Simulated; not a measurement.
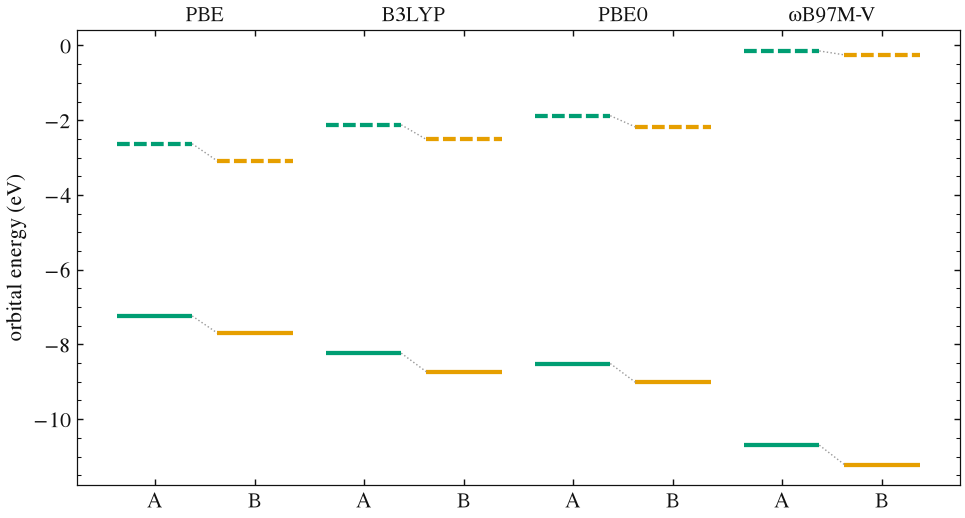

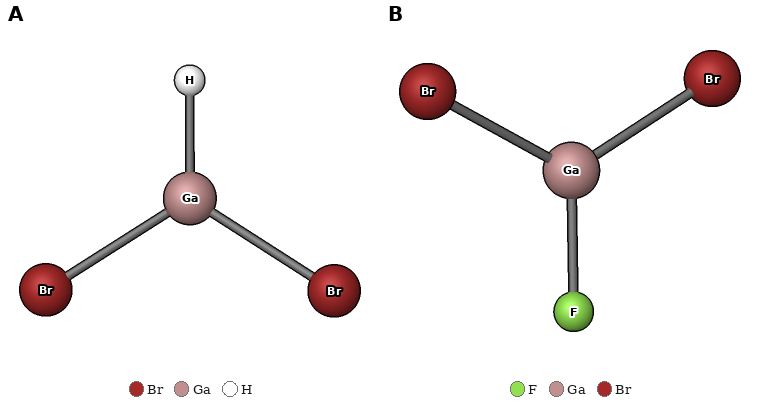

One change: A, GaHBr₂ (SMILES [Br][GaH][Br]), becomes B, GaBr₂F (SMILES [F][Ga]([Br])[Br]). H on Ga is replaced by F. HOMO (solid) and LUMO (dashed) computed in def2-TZVPP at PBE0-D4/def2-TZVP geometries, both minima by their frequencies, gas phase.

### What does the change do to HOMO and LUMO?

PBE: the HOMO falls by 0.46 eV, the LUMO falls by 0.46 eV, and the separation goes from 4.61 to 4.60 eV. B3LYP: the HOMO falls by 0.50 eV, the LUMO falls by 0.39 eV, and the separation goes from 6.11 to 6.22 eV. PBE0: the HOMO falls by 0.50 eV, the LUMO falls by 0.30 eV, and the separation goes from 6.63 to 6.83 eV. ωB97M-V: the HOMO falls by 0.52 eV, the LUMO falls by 0.11 eV, and the separation goes from 10.55 to 10.96 eV.

### Do the functionals agree on the effect?

They agree on the direction for both levels; the HOMO shift lies between −0.52 and −0.46 eV and the LUMO shift between −0.46 and −0.11 eV, while the separations themselves differ by up to 6.4 eV between functionals.
